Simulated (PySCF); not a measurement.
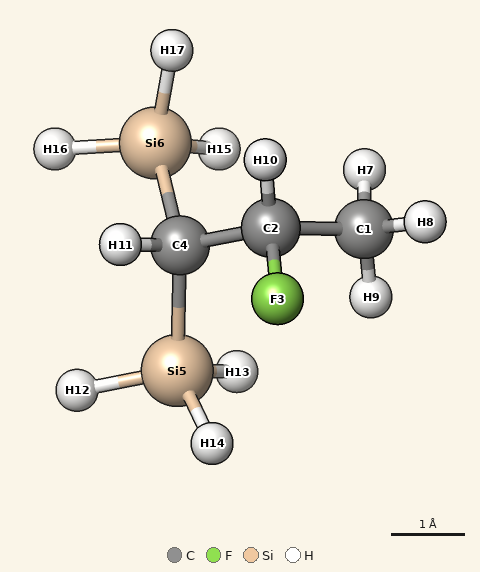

C3H11FSi2, before the relaxation. Style: ball-and-stick. Shown from a free direction.

The start comes from GFN2-xTB.

The calculation used PySCF, PBE0-D3(BJ)/def2-SVP geometry optimisation, gas phase.

```xyz
17

C     0.8857   -1.5475   -0.5765
C     0.2651   -1.0302    0.7088
F    -0.7273   -1.9306    1.0958
C    -0.3442    0.3585    0.6114
Si   -1.8127    0.4370   -0.6115
Si    0.9763    1.6970    0.3162
H     1.7355   -0.9293   -0.8506
H     1.2227   -2.5724   -0.4335
H     0.1530   -1.5318   -1.3792
H     1.0053   -1.0723    1.5218
H    -0.7719    0.5642    1.6000
H    -2.5678    1.6526   -0.3021
H    -1.3174    0.5233   -1.9898
H    -2.6670   -0.7380   -0.4697
H     1.4260    1.6933   -1.0777
H     0.4013    3.0010    0.6429
H     2.1305    1.4371    1.1838
```

### Predict the outcome.

After 14 geometry steps the energy has fallen by 11.1 kJ/mol. Largest force component: 0.72 eV/Å at the start, 0.0059 eV/Å at the end. H14 moves most after the best rigid fit: 0.85 Å. By element the largest moves are H 0.85 Å, F 0.39 Å, C 0.20 Å, Si 0.11 Å. Some distances before and after: Si5–H12 1.464 → 1.497 Å, Si5–H14 1.460 → 1.491 Å, Si6–H17 1.467 → 1.498 Å, Si5–H13 1.467 → 1.493 Å. Bond angles that change, for instance: Si5–C4–Si6 113.9° → 111.3°, C2–C4–H11 105.7° → 108.1°, C2–C4–Si6 112.0° → 114.4°. Among other motions, groups turn about C4–Si5 by about 30°. The run took roughly 110 core-seconds on a shared host.

History of the run:

| step | E − E(0), kJ/mol | largest force component, eV/Å |
| --- | --- | --- |
| 0 | 0.00 | 0.7183 |
| 1 | -8.24 | 0.0933 |
| 2 | -8.49 | 0.0237 |
| 3 | -8.56 | 0.0320 |
| 4 | -8.63 | 0.0408 |
| 5 | -8.79 | 0.0623 |
| 6 | -9.09 | 0.0989 |
| 7 | -9.51 | 0.1811 |
| 8 | -10.27 | 0.1884 |
| 9 | -10.81 | 0.0460 |
| 10 | -10.92 | 0.0303 |
| 11 | -11.07 | 0.0973 |
| 12 | -11.08 | 0.0682 |
| 13 | -11.12 | 0.0264 |
| 14 | -11.13 | 0.0059 |

The structure at the end:

```xyz
17

C     1.0755   -1.4735   -0.5589
C     0.2328   -1.1146    0.6443
F    -0.8112   -2.0307    0.7253
C    -0.3609    0.2911    0.6299
Si   -1.8701    0.4445   -0.5164
Si    0.8940    1.6673    0.2999
H     1.9937   -0.8672   -0.5935
H     1.3695   -2.5310   -0.5004
H     0.5207   -1.3188   -1.4958
H     0.8316   -1.2490    1.5630
H    -0.7605    0.5060    1.6388
H    -2.1706    1.8998   -0.6970
H    -1.5826   -0.1361   -1.8619
H    -3.0751   -0.2146    0.0634
H     1.2323    1.7575   -1.1537
H     0.3157    2.9702    0.7423
H     2.1582    1.4111    1.0606
```

After the run, drawn alike:

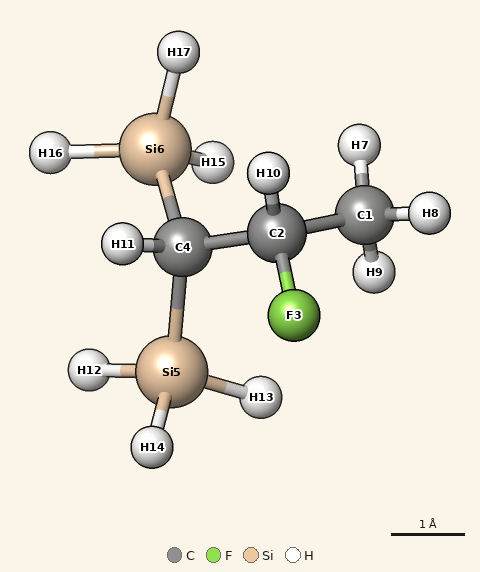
